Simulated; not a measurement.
# Be7Br: what a guessed cell relaxes into

The task: take a trial cell of Be7Br to zero force and stress.

Computed with an electronic-structure code (DFT PBE, scalar-relativistic, plane waves, PAW, unless a step's input says otherwise).

1 further run of the same task is left out (it didn't finish).

## Step 1: The system as given

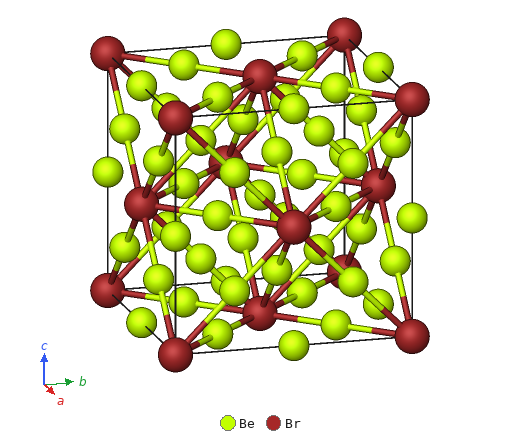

Start, viewed slightly off an axis; beryllium green, bromine red. Atoms on the faces are drawn again on the opposite ones. The cell drawn here is the conventional one.

Coordinates:

```xyz
8
Lattice="0.0000 3.7216 3.7216 3.7216 0.0000 3.7216 3.7216 3.7216 0.0000" Properties=species:S:1:pos:R:3 pbc="T T T"
Be    0.0000    1.8608    1.8608
Be    3.7216    1.8608    1.8608
Be    1.8608    0.0000    1.8608
Be    1.8608    3.7216    1.8608
Be    1.8608    1.8608    0.0000
Be    1.8608    1.8608    3.7216
Be    3.7216    3.7216    3.7216
Br    0.0000    0.0000    0.0000
```

A structure generator made this guess: random cell by space group and Wyckoff sites (Fm-3m, No. 225). Its size is a rough estimate.

## Step 2: Probe: one point on a coarse mesh

The input, input.yaml:

```yaml
crystal:
  lattice:
    - [0.0, 3.72155407, 3.72155407]
    - [3.72155407, 0.0, 3.72155407]
    - [3.72155407, 3.72155407, 0.0]
  atoms:
    - { symbol: Be, position: [0.5, 0.0, 0.0] }
    - { symbol: Be, position: [0.0, 0.5, 0.5] }
    - { symbol: Be, position: [0.0, 0.5, 0.0] }
    - { symbol: Be, position: [0.5, 0.0, 0.5] }
    - { symbol: Be, position: [0.0, 0.0, 0.5] }
    - { symbol: Be, position: [0.5, 0.5, 0.0] }
    - { symbol: Be, position: [0.5, 0.5, 0.5] }
    - { symbol: Br, position: [0.0, 0.0, 0.0] }
basis:
  ecutwfc: 420
kpoints:
  mp_grid: { grid: [4, 4, 4] }
hamiltonian:
  xc: pbe
scf:
  occupations: { method: gaussian, width: 0.1 }
  lower_state_search: "off"
output:
  forces: true
  stress: true
  eigenvalues: true
```

Command:

```console
dft run input.yaml --threads 1 --pin off --max-ram 2048MiB --backend cpu --events-out ev --progress --plain --runs-dir out
```

What it wrote (excerpt; [...] marks lines left out):

```text
[...]
SCF converged after 6 iterations
Free energy (F): -3426.002969 eV
[...]
E sigma→0 (E₀):  -3425.993966 eV
Entropy (-TS):   -0.018006 eV (-2.251 meV/atom)
Fermi energy:    6.520694 eV
[...]
--- Forces (eV/Å), atoms counted from 1 ---
  atom   1  Be     0.00000000    -0.00000000     0.00000000
  atom   2  Be     0.00000000     0.00000000     0.00000000
  atom   3  Be     0.00000000    -0.00000000     0.00000000
  atom   4  Be     0.00000000    -0.00000000    -0.00000000
  atom   5  Be     0.00000000     0.00000000    -0.00000000
  atom   6  Be     0.00000000    -0.00000000    -0.00000000
  atom   7  Be     0.00000000    -0.00000000    -0.00000000
  atom   8  Br    -0.00000000     0.00000000    -0.00000000
[...]
--- Stress (GPa, compression-positive) ---
      -12.019827       0.000000       0.000000
       -0.000000     -12.019827       0.000000
        0.000000      -0.000000     -12.019827
  P = ⅓ Tr σ = -12.0198 GPa (-120.198 kbar)
--- Band table (eV; the first three rows and the last of 8) ---
  k-point 0: bands = ["-11.9848", "-1.1902", "-1.1870", "-1.1870", "-1.1870", "2.7313", "3.9878", "3.9878", "3.9878", "4.7614", "4.7614", "4.7614", "7.5659", "7.5901", "7.5901", "9.7091", "9.7091", "9.7091", "12.4115"]
[...]
```

Run time: 1.6 s. Hardware: 1 thread of Intel Xeon 6975P-C (Granite Rapids), shared host; peak memory 0.38 GiB.

The probe gives pressure -12.0 GPa, largest force 0.00 eV/Å, gap on this mesh none (metal). A cheap, loose relaxation comes first.

## Step 3: Coarse relaxation

input.yaml: that of step 2 with these lines changed.

```diff
@@ -27 +27,6 @@
   eigenvalues: true
+relax:
+  adjacent_minimum: "off"
+  f_tol: 0.04
+  max_steps: 70
+  cell: { stress_tol: 0.4 }
```

Command:

```console
dft run input.yaml --threads 1 --pin off --max-ram 2048MiB --backend cpu --events-out ev --progress --plain --runs-dir out
```

What it wrote:

```text
Warning: RAYON_NUM_THREADS=1 ignored (pool sized by the plan → 1); use --threads N
Engine: dft, x86_64-unknown-linux-gnu
Pseudopotentials: kind: paw
Pseudopotential: Be, paw, valence charge 2, recommended cutoff 420 eV (normal), Be.paw
Pseudopotential: Br, paw, valence charge 7, recommended cutoff 420 eV (normal), Br.paw
Functional definition: PBE
  parameter kappa = 0.804
  parameter beta = 0.06672455060314922
  exchange = pbe_x(kappa = kappa, mu = beta*pi^2/3)
  correlation = pbe_c(beta = beta)
Crystal: 8 atoms, lattice volume = 103.087 Å³
Basis set: ecut = 420 eV, 1989 PW (Γ), exchange–correlation on 72×72×72 points (8 copies of the dense FFT grid, shifted against one another)
Bands: 19, of which v1, the nominal top of the filled ones, is band 11 counted from 1 (10 counted from 0)
Symmetry: 48 space group operations
Space group: Fm-3m (ITA 225), of the structure as read, at distance tolerance 4.7e-5 Å
k-points: 8 of 64
Non-local potential: Be, projectors of the file, l = 0: 2, l = 1: 2, l = 2: 1
Non-local potential: Br, projectors of the file, l = 0: 2, l = 1: 2, l = 2: 2
PAW form: soft (Blöchl's): semilocal exchange-correlation on the pseudo side does not see the compensation charge
PAW one-centre angular grid: Be, 110 points (default); XC on 64 Gauss nodes
PAW one-centre angular grid: Br, 110 points (default); XC on 64 Gauss nodes
Initial density: superposition of atomic densities (neutral atoms: chi_scale 0, normalization atom), corrected by the library's trained network
Initial wavefunctions: pseudopotential atomic-orbital guess
Functional: x = pbe(κ = 0.804, μ = 0.2195149727645171), c = pbe(β = 0.06672455060314922)
SCF iter   1: F=—  HF=-3426.007619 eV  |F-HF|=—  |Δ(HF+E_count)|=         —  Δρ=2.94e-3  dr2=2.04e-2  ethr=1.77e-3  ⟨swp⟩=7.6  Hψ=919  notcnv=0
preconditioner: auto → Kerker (q_TF=auto, 2.093 Å⁻¹)  [metal: Δε(μ)=0.039 eV  Ē_g=7.265 eV  σ=0.100 eV  W_gap=0.22  n_scr=14 (ndim 8)  ℏωp=15.9 eV  f_vac=0.000  D(μ)=3.41/eV (n_scr^D=26)]
SCF iter   2: F=—  HF=-3426.004096 eV  |F-HF|=—  |Δ(HF+E_count)|=   3.52e-3  Δρ=1.68e-3  dr2=5.89e-3  ethr=9.73e-5  ⟨swp⟩=1.9  Hψ=241  notcnv=0
SCF iter   3: F=—  HF=-3426.002863 eV  |F-HF|=—  |Δ(HF+E_count)|=   1.23e-3  Δρ=2.48e-4  dr2=1.05e-4  ethr=2.80e-5  ⟨swp⟩=2.1  Hψ=183  notcnv=0
SCF iter   4: F=—  HF=-3426.002845 eV  |F-HF|=—  |Δ(HF+E_count)|=   1.79e-5  Δρ=4.43e-5  dr2=3.64e-6  ethr=4.99e-7  ⟨swp⟩=2.2  Hψ=223  notcnv=0
SCF iter   5: F=—  HF=-3426.002969 eV  |F-HF|=—  |Δ(HF+E_count)|=   1.24e-4  Δρ=9.87e-6  dr2=2.02e-7  ethr=1.74e-8  ⟨swp⟩=2.1  Hψ=192  notcnv=0
SCF iter   6: F=-3426.002969 eV  HF=-3426.002969 eV  |F-HF|=5.15e-9  |Δ(HF+E_count)|=   5.41e-8  Δρ=1.88e-6  dr2=7.91e-9  ethr=4.76e-10  ⟨swp⟩=9.0  Hψ=732  notcnv=0
SCF 1 converged in 6 iterations: F = -3426.002969 eV  dr2 = 7.91e-9
relax step   1: F+E_penalty+E_count = -3426.00296857 eV  Δ(F+E_penalty+E_count) = +0.000e0 eV  max|allowed force component| = 1.378e-30 eV/Å  Δτ_max = 0.0000 Å  P = -12.020 GPa  Ω = 103.087 Å³  (6 SCF iters, dr2 threshold 1.00e-7 eV, accepted)
Crystal: 8 atoms, lattice volume = 88.733 Å³
Basis set: ecut = 420 eV, 1759 PW (Γ), exchange–correlation on 72×72×72 points (8 copies of the dense FFT grid, shifted against one another)
Initial density: handed on by an earlier stage of this run
Initial wavefunctions: those handed on with the density
iter 1 solved again at ethr=1.81e-3 eV; its pass at ethr=3.10e-3 eV (dr2=3.81e-1 eV) is discarded
SCF iter   1: F=—  HF=-3426.894071 eV  |F-HF|=—  |Δ(HF+E_count)|=         —  Δρ=1.16e-2  dr2=3.84e-1  ethr=1.81e-3  ⟨swp⟩=1.0  Hψ=979  notcnv=0
preconditioner: auto → none  [insulator: Δε(μ)=0.177 eV  Ē_g=8.016 eV  σ=0.100 eV  W_gap=0.68  n_scr=14 (ndim 8)  ℏωp=17.2 eV  f_vac=0.000  D(μ)=2.68/eV (n_scr^D=14)  ε∞_Penn≈5.6]
SCF iter   2: F=—  HF=-3426.783158 eV  |F-HF|=—  |Δ(HF+E_count)|=   1.11e-1  Δρ=5.72e-3  dr2=5.83e-2  ethr=1.81e-3  ⟨swp⟩=2.0  Hψ=287  notcnv=0
SCF iter   3: F=—  HF=-3426.763615 eV  |F-HF|=—  |Δ(HF+E_count)|=   1.95e-2  Δρ=1.47e-3  dr2=1.47e-3  ethr=2.77e-4  ⟨swp⟩=2.1  Hψ=293  notcnv=0
SCF iter   4: F=—  HF=-3426.762613 eV  |F-HF|=—  |Δ(HF+E_count)|=   1.00e-3  Δρ=2.01e-4  dr2=4.71e-5  ethr=7.01e-6  ⟨swp⟩=2.8  Hψ=223  notcnv=0
SCF iter   5: F=—  HF=-3426.762563 eV  |F-HF|=—  |Δ(HF+E_count)|=   4.99e-5  Δρ=6.49e-5  dr2=1.85e-6  ethr=2.24e-7  ⟨swp⟩=2.5  Hψ=231  notcnv=0
SCF iter   6: F=-3426.762563 eV  HF=-3426.762563 eV  |F-HF|=8.24e-9  |Δ(HF+E_count)|=   1.83e-7  Δρ=7.28e-6  dr2=2.78e-8  ethr=3.81e-9  ⟨swp⟩=9.6  Hψ=808  notcnv=0
SCF 2 converged in 6 iterations: F = -3426.762563 eV  dr2 = 2.78e-8
relax step   2: F+E_penalty+E_count = -3426.76256311 eV  Δ(F+E_penalty+E_count) = -7.596e-1 eV  max|allowed force component| = 9.147e-31 eV/Å  Δτ_max = 0.0000 Å  P = -3.780 GPa  Ω = 88.733 Å³  energy of the carried Pulay correction = +2.028e-3 eV  (6 SCF iters, dr2 threshold 8.00e-7 eV, accepted)
Crystal: 8 atoms, lattice volume = 83.417 Å³
Basis set: ecut = 420 eV, 1639 PW (Γ), exchange–correlation on 72×72×72 points (8 copies of the dense FFT grid, shifted against one another)
iter 1 solved again at ethr=3.29e-4 eV; its pass at ethr=3.10e-3 eV (dr2=6.91e-2 eV) is discarded
SCF iter   1: F=—  HF=-3426.831200 eV  |F-HF|=—  |Δ(HF+E_count)|=         —  Δρ=5.09e-3  dr2=6.80e-2  ethr=3.29e-4  ⟨swp⟩=1.1  Hψ=949  notcnv=0
preconditioner: auto → none  [insulator: Δε(μ)=0.240 eV  Ē_g=8.397 eV  σ=0.100 eV  W_gap=0.88  n_scr=14 (ndim 8)  ℏωp=17.7 eV  f_vac=0.000  D(μ)=3.33/eV (n_scr^D=26)  ε∞_Penn≈5.5]
SCF iter   2: F=—  HF=-3426.810983 eV  |F-HF|=—  |Δ(HF+E_count)|=   2.02e-2  Δρ=2.37e-3  dr2=9.15e-3  ethr=3.24e-4  ⟨swp⟩=2.0  Hψ=281  notcnv=0
SCF iter   3: F=—  HF=-3426.807851 eV  |F-HF|=—  |Δ(HF+E_count)|=   3.13e-3  Δρ=6.29e-4  dr2=2.34e-4  ethr=4.36e-5  ⟨swp⟩=2.2  Hψ=292  notcnv=0
SCF iter   4: F=—  HF=-3426.807599 eV  |F-HF|=—  |Δ(HF+E_count)|=   2.52e-4  Δρ=7.23e-5  dr2=3.55e-6  ethr=1.12e-6  ⟨swp⟩=2.8  Hψ=223  notcnv=0
SCF iter   5: F=-3426.807598 eV  HF=-3426.807598 eV  |F-HF|=6.19e-8  |Δ(HF+E_count)|=   1.37e-6  Δρ=2.05e-5  dr2=2.12e-7  ethr=3.81e-9  ⟨swp⟩=9.2  Hψ=876  notcnv=0
SCF 3 converged in 5 iterations: F = -3426.807598 eV  dr2 = 2.12e-7
relax step   3: F+E_penalty+E_count = -3426.80759779 eV  Δ(F+E_penalty+E_count) = -4.503e-2 eV  max|allowed force component| = 5.742e-31 eV/Å  Δτ_max = 0.0000 Å  P = +1.362 GPa  Ω = 83.417 Å³  energy of the carried Pulay correction = +2.858e-3 eV  (5 SCF iters, dr2 threshold 8.00e-7 eV, accepted)
Crystal: 8 atoms, lattice volume = 84.762 Å³
iter 1 solved again at ethr=2.28e-5 eV; its pass at ethr=3.10e-3 eV (dr2=4.78e-3 eV) is discarded
SCF iter   1: F=—  HF=-3426.814430 eV  |F-HF|=—  |Δ(HF+E_count)|=         —  Δρ=1.34e-3  dr2=4.87e-3  ethr=2.28e-5  ⟨swp⟩=1.2  Hψ=773  notcnv=0
preconditioner: auto → none  [insulator: Δε(μ)=0.287 eV  Ē_g=8.337 eV  σ=0.100 eV  W_gap=0.88  n_scr=14 (ndim 8)  ℏωp=17.6 eV  f_vac=0.000  D(μ)=3.16/eV (n_scr^D=26)  ε∞_Penn≈5.4]
SCF iter   2: F=—  HF=-3426.812983 eV  |F-HF|=—  |Δ(HF+E_count)|=   1.45e-3  Δρ=6.19e-4  dr2=6.51e-4  ethr=2.28e-5  ⟨swp⟩=2.1  Hψ=215  notcnv=0
SCF iter   3: F=—  HF=-3426.812700 eV  |F-HF|=—  |Δ(HF+E_count)|=   2.83e-4  Δρ=1.59e-4  dr2=1.62e-5  ethr=3.10e-6  ⟨swp⟩=2.5  Hψ=245  notcnv=0
SCF iter   4: F=-3426.812687 eV  HF=-3426.812687 eV  |F-HF|=1.64e-7  |Δ(HF+E_count)|=   1.29e-5  Δρ=2.11e-5  dr2=2.60e-7  ethr=3.81e-9  ⟨swp⟩=5.9  Hψ=906  notcnv=0
SCF 4 converged in 4 iterations: F = -3426.812687 eV  dr2 = 2.60e-7
relax step   4: F+E_penalty+E_count = -3426.81268679 eV  Δ(F+E_penalty+E_count) = -5.089e-3 eV  max|allowed force component| = 6.584e-31 eV/Å  Δτ_max = 0.0000 Å  P = -0.082 GPa  Ω = 84.762 Å³  energy of the carried Pulay correction = +2.643e-3 eV  (4 SCF iters, dr2 threshold 8.00e-7 eV, accepted)
Initial wavefunctions: pseudopotential atomic-orbital guess (no wavefunctions were taken with the density)
iter 1 solved again at ethr=1.96e-7 eV; its pass at ethr=3.10e-3 eV (dr2=4.11e-5 eV) is discarded
SCF iter   1: F=—  HF=-3426.810990 eV  |F-HF|=—  |Δ(HF+E_count)|=         —  Δρ=8.41e-5  dr2=9.04e-7  ethr=1.96e-7  ⟨swp⟩=3.9  Hψ=1324  notcnv=0
preconditioner: auto → none  [insulator: Δε(μ)=0.288 eV  Ē_g=8.331 eV  σ=0.100 eV  W_gap=0.89  n_scr=14 (ndim 8)  ℏωp=17.6 eV  f_vac=0.000  D(μ)=3.18/eV (n_scr^D=26)  ε∞_Penn≈5.5]
SCF iter   2: F=—  HF=-3426.810931 eV  |F-HF|=—  |Δ(HF+E_count)|=   5.86e-5  Δρ=4.25e-5  dr2=1.98e-7  ethr=4.30e-9  ⟨swp⟩=2.4  Hψ=231  notcnv=0
SCF iter   3: F=—  HF=-3426.810932 eV  |F-HF|=—  |Δ(HF+E_count)|=   1.03e-6  Δρ=5.91e-6  dr2=2.46e-8  ethr=9.42e-10  ⟨swp⟩=2.1  Hψ=227  notcnv=0
SCF iter   4: F=-3426.810932 eV  HF=-3426.810932 eV  |F-HF|=2.69e-10  |Δ(HF+E_count)|=   9.35e-9  Δρ=8.85e-7  dr2=7.03e-10  ethr=2.44e-11  ⟨swp⟩=7.0  Hψ=767  notcnv=0
SCF 5 converged in 4 iterations: F = -3426.810932 eV  dr2 = 7.03e-10
relax step   5: F+E_penalty+E_count = -3426.81093217 eV  Δ(F+E_penalty+E_count) = +1.755e-3 eV  max|allowed force component| = 6.656e-31 eV/Å  Δτ_max = 0.0000 Å  P = -0.096 GPa  Ω = 84.762 Å³  stress off target by 9.65e-2 GPa  SCF on the basis re-selected at this cell (its energy is not comparable with the rows above)  (4 SCF iters)
basis re-selected at this cell: Δ(F+E_penalty+E_count) = +1.755e-3 eV, ΔP = -0.015 GPa vs the last step (what re-selecting the basis moved, of the pressure what is left beyond the Pulay correction that the steps carried, after the strain that the cell walked since its last selection, with what the two solves' SCF thresholds leave and, on support functions, any second-order correction that the steps lacked; it is no measure of the basis error at this ecutwfc). This SCF's stress stands 9.65e-2 GPa from its target on what of the cell is left free (relax.cell.stress_tol is 4.00e-1 GPa) and its largest allowed force component is 6.66e-31 eV/Å (relax.f_tol is 4.00e-2 eV/Å): within both
SCF converged after 4 iterations
Free energy (F): -3426.810932 eV
Harris-Foulkes:  -3426.810932 eV  (|F-HF|=2.69e-10)
Internal energy: -3426.795015 eV  (E = F + TS)
E sigma→0 (E₀):  -3426.802974 eV
Entropy (-TS):   -0.015917 eV (-1.990 meV/atom)
Fermi energy:    8.351695 eV
--- Per-component energies (eV) ---
  E_band       = 35.560905
  E_kinetic    = 265.783503
  E_local      = -178.701108  (includes V_loc(G=0)·N_el)
  E_nonlocal   = 102.820298
  E_hartree    = 54.742717
  E_xc         = -397.010154
  E_vxc        = -242.108995  (∫ρ·V_xc dr)
  E_paw        = -2663.746122  (= ΣΔE_a)
  E_vpaw       = -21.717892  (= ΣTr[D̂ρ^β])
  E_aug_tail   = -0.000004  (compensation charges beyond the density's cutoff)
  E_ewald      = -610.684146
  E_smearing   = -0.015917  (= −TS)
  E_closure    = 0.000000  (closes the sum)
  Σ components = -3426.810932   (vs F -3426.810932, Δ=0.00e0)
--- Forces (eV/Å), atoms counted from 1 ---
  atom   1  Be     0.00000000    -0.00000000    -0.00000000
  atom   2  Be     0.00000000    -0.00000000     0.00000000
  atom   3  Be     0.00000000    -0.00000000     0.00000000
  atom   4  Be     0.00000000    -0.00000000    -0.00000000
  atom   5  Be     0.00000000    -0.00000000    -0.00000000
  atom   6  Be     0.00000000    -0.00000000    -0.00000000
  atom   7  Be     0.00000000    -0.00000000     0.00000000
  atom   8  Br     0.00000000     0.00000000    -0.00000000
  max |Σ_I F_I| component: 2.22e-30 eV/Å
--- Stress (GPa, compression-positive) ---
       -0.096486      -0.000000      -0.000000
       -0.000000      -0.096486       0.000000
       -0.000000      -0.000000      -0.096486
  P = ⅓ Tr σ = -0.0965 GPa (-0.965 kbar)
--- Band table (eV; the first three rows and the last of 8) ---
  k-point 0: bands = ["-11.0333", "-0.3841", "-0.3841", "-0.3841", "0.2128", "3.8742", "5.3837", "5.3837", "5.3837", "6.6632", "6.6632", "6.6632", "9.6254", "9.6254", "10.0360", "12.5413", "12.5413", "12.5413", "15.0854"]
  k-point 1: bands = ["-11.0040", "-1.4799", "-0.3571", "-0.3571", "1.5978", "3.4613", "4.6939", "4.7790", "4.7790", "7.3334", "7.3334", "9.0351", "9.8360", "10.8779", "10.8779", "11.6321", "11.8411", "11.8411", "14.0792"]
  k-point 2: bands = ["-10.9742", "-1.9615", "-0.3285", "-0.3285", "1.6954", "4.1735", "4.3534", "4.3534", "5.2190", "6.8728", "8.7622", "8.7622", "9.4341", "9.4341", "12.2901", "13.2903", "13.2903", "13.5648", "14.6367"]
  k-point 7: bands = ["-10.9557", "-1.2872", "-1.2872", "-0.8875", "2.5473", "3.8800", "3.8800", "4.2540", "7.2449", "7.2449", "8.1516", "8.4396", "9.6754", "11.5593", "11.5593", "11.8969", "13.3254", "13.5865", "14.1186"]
--- Relaxed structure (4 steps of the walk, 4 accepted, 1 SCFs on fresh bases) ---
  F+E_penalty+E_count = -3426.81093217 eV   max|allowed force component| = 6.656e-31 eV/Å   (the final SCF, on the basis selected at the relaxed cell)
  cell:  # Å, volume = 84.7624 Å³
    - [-2.050887243240475e-33, 3.4865118745900587, 3.4865118745900587]
    - [3.4865118745900587, -1.4330733842518848e-33, 3.4865118745900587]
    - [3.4865118745900587, 3.4865118745900587, -2.3566095652142108e-34]
  atoms:
    - { symbol: Be, position: [0.5, 0.0, 0.0] }
    - { symbol: Be, position: [0.0, 0.5, 0.5] }
    - { symbol: Be, position: [0.0, 0.5, 0.0] }
    - { symbol: Be, position: [0.5, 0.0, 0.5] }
    - { symbol: Be, position: [-1.2728679124963313e-35, -1.2728679124963313e-35, 0.5] }
    - { symbol: Be, position: [0.5, 0.5, 0.0] }
    - { symbol: Be, position: [0.5, 0.5, 0.5] }
    - { symbol: Br, position: [-2.71640589574166e-35, 2.8494887272229945e-35, 2.487301274457304e-35] }
```

It took 3.2 s on 1 thread of Intel Xeon 6975P-C (Granite Rapids), shared host; peak memory 0.4 GiB.

The steps of the relaxation:

| step | energy from step 1 (eV/cell) | largest force component (eV/Å) | pressure (GPa) | volume (Å³) |
| --- | --- | --- | --- | --- |
| 1 | 0.0000 | 0.0000 | -12.02 | 103.09 |
| 2 | -0.7596 | 0.0000 | -3.78 | 88.73 |
| 3 | -0.8046 | 0.0000 | 1.36 | 83.42 |
| 4 | -0.8097 | 0.0000 | -0.08 | 84.76 |
| 5 | -0.8080 | 0.0000 | -0.10 | 84.76 |

Step 1 is the start. Step 5 repeats the geometry before it on a plane-wave basis chosen anew for that cell, so its energy need not be comparable with the rows above.

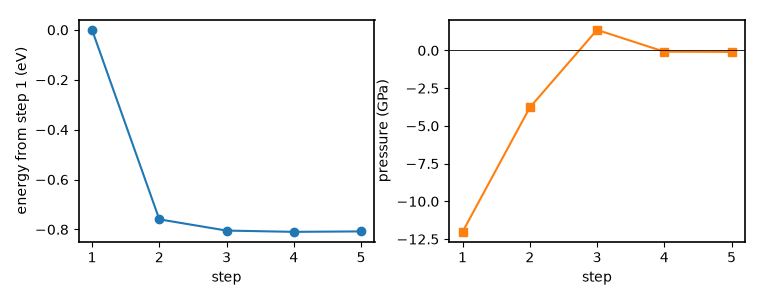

Energy and pressure along the relaxation.

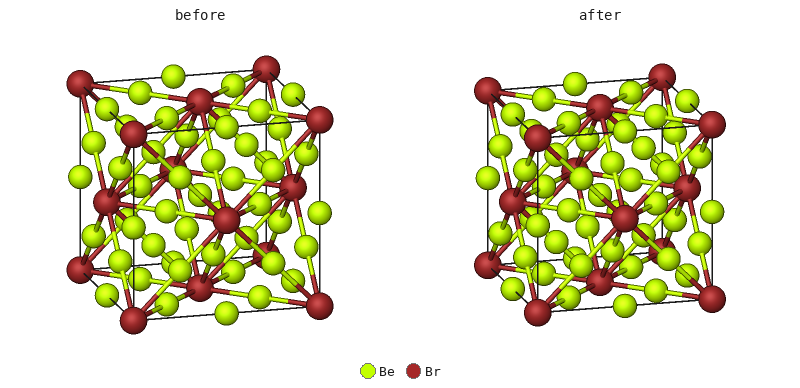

Before and after, at one scale.

Lengths and angles in the start's conventional setting:

|  | before | after | change |
| --- | --- | --- | --- |
| a (Å) | 7.443 | 6.973 | -6.3 % |
| b (Å) | 7.443 | 6.973 | -6.3 % |
| c (Å) | 7.443 | 6.973 | -6.3 % |
| volume (Å³/atom) | 12.89 | 10.60 | -17.8 % |
| shortest distance (Å) | 2.632 | 2.465 | -6.3 % |
| space group (0.01 Å) | Fm-3m | Fm-3m | same |

Forces and stress were held to the start's 48 operations: a distortion of lower symmetry was not tested.

[end of part 1 of 2]
